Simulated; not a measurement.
**C4H9CuS2 (Cu(THT)(SH)): density, localisation and related maps**

```yaml
atoms:
  - { symbol: Cu, position_ang: [-1.2713, -0.5487, -1.8577] }
  - { symbol: S, position_ang: [-1.3281, -0.6627, 0.3826] }
  - { symbol: C, position_ang: [-0.8482, 1.1017, 0.7724] }
  - { symbol: C, position_ang: [0.6285, 1.0711, 1.1920] }
  - { symbol: C, position_ang: [1.3032, -0.1041, 0.4758] }
  - { symbol: C, position_ang: [0.3866, -1.3064, 0.6776] }
  - { symbol: H, position_ang: [-1.5145, 1.4713, 1.5637] }
  - { symbol: H, position_ang: [-1.0160, 1.6948, -0.1357] }
  - { symbol: H, position_ang: [1.1129, 2.0314, 0.9571] }
  - { symbol: H, position_ang: [0.7005, 0.9258, 2.2825] }
  - { symbol: H, position_ang: [1.3999, 0.1055, -0.6028] }
  - { symbol: H, position_ang: [2.3116, -0.3044, 0.8720] }
  - { symbol: H, position_ang: [0.5663, -2.1305, -0.0249] }
  - { symbol: H, position_ang: [0.4303, -1.6933, 1.7072] }
  - { symbol: S, position_ang: [-0.9891, -0.3325, -3.9824] }
  - { symbol: H, position_ang: [-1.8725, -1.3189, -4.2794] }
```

Geometry: B3LYP-D4/def2-SVP.

The calculation used RKS PBE0-D4/def2-TZVP.

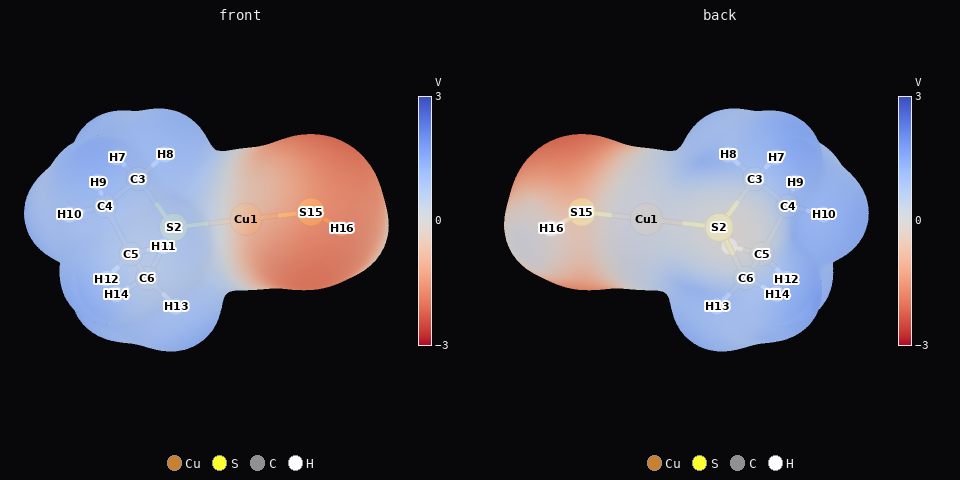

Figure 1. The molecular electrostatic potential painted on the density surface at 0.002 e/bohr³, seen from the front and from behind; red is negative and blue positive.

Q: Where is the surface potential most negative and most positive?

A: The most negative region (about −2.0 V, or −46 kcal/mol for a unit charge) lies over S15, the most positive (about +1.5 V, or +35 kcal/mol for a unit charge) over H7 and H14.

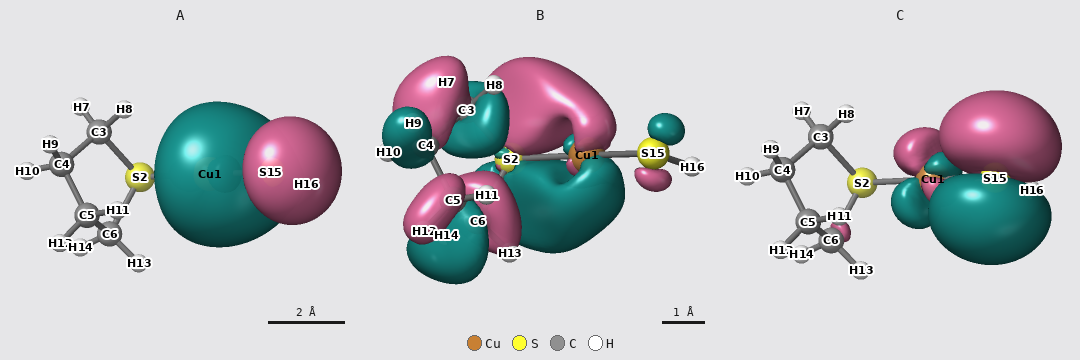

Figure 2. Three frontier orbitals at ±0.06 Å⁻³ᐟ² (teal and pink are the two phases), in no order.

Q: Order the three orbitals by energy and name them.

A: A is the HOMO−1 (−6.40 eV). Its weight (Hirshfeld) is mainly on Cu1 (about 55 %) and S15 (about 40 %). C is the HOMO (−5.51 eV). It lies mainly on S15 (about 80 %) and Cu1 (about 15 %); largely a lone pair of S15. B is the LUMO (−0.56 eV). It lies mainly on S2 (about 45 %), C6 (about 15 %), Cu1 (about 10 %) and C3 (about 10 %).

Q: What is the HOMO–LUMO gap?

A: 4.95 eV between the orbital energies.

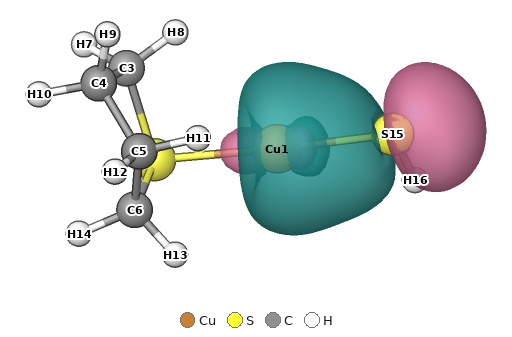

Figure 3. The HOMO−1 at ±0.1 Å⁻³ᐟ² (teal and pink are the two phases), seen at a tilt.

Q: What is the character of this orbital?

A: Its weight (Hirshfeld) is mainly on Cu1 (about 55 %) and S15 (about 40 %). Its energy is −6.40 eV.

Time and hardware: a run of the PBE0-D4/def2-TZVP single point behind this (16 atoms in its input) took 9.5 s of wall time on 4 threads of Arm Neoverse V2. Command: `dft run in.yaml --threads 4 --pin off --events-out ev --progress --plain --max-ram 8704MiB`. The host was shared with other jobs. The program was a development build.
